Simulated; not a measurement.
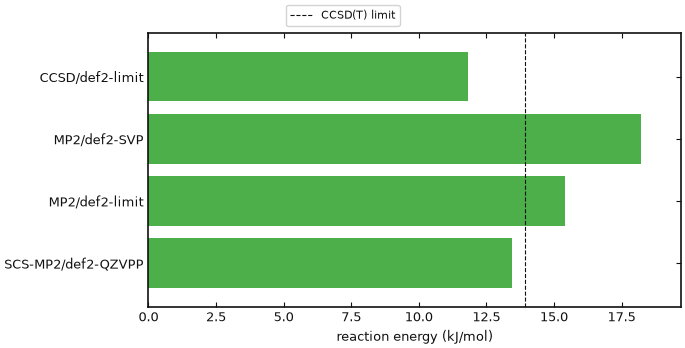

Electronic reaction energy of CH₉AlNPSi (C[SiH2]N[PH][AlH2]) + NH₃ (N) → AlPNH₅ (N[PH][AlH2]) + CH₇NSi (C[SiH2]N) (SMILES in brackets) at several levels (functionals in def2-TZVPP unless a basis is named), isolated molecules at PBE0-D4 triple-zeta geometries, minima by their frequencies, no zero-point or thermal terms. The line is frozen-core CCSD(T) at the basis limit (MP2 extrapolated from triple and quadruple zeta, plus CCSD(T) less MP2 in a smaller set). The distance of MP2/def2-SVP and SCS-MP2/def2-QZVPP to the limit includes basis error.

Which level comes closest to the line (CCSD(T) limit), and which misses most?

Answer. Closest SCS-MP2/def2-QZVPP (13.5 kJ/mol), against 13.9 kJ/mol; farthest MP2/def2-SVP (18.2 kJ/mol).

Give the values.

Answer.
```csv
level,kJ/mol,less CCSD(T) limit
CCSD/def2-limit,11.8,−2.1
MP2/def2-SVP,18.2,4.3
MP2/def2-limit,15.4,1.5
SCS-MP2/def2-QZVPP,13.5,−0.5
CCSD(T) limit,13.9,0.0
```

Caveats: one conformer of each flexible molecule.
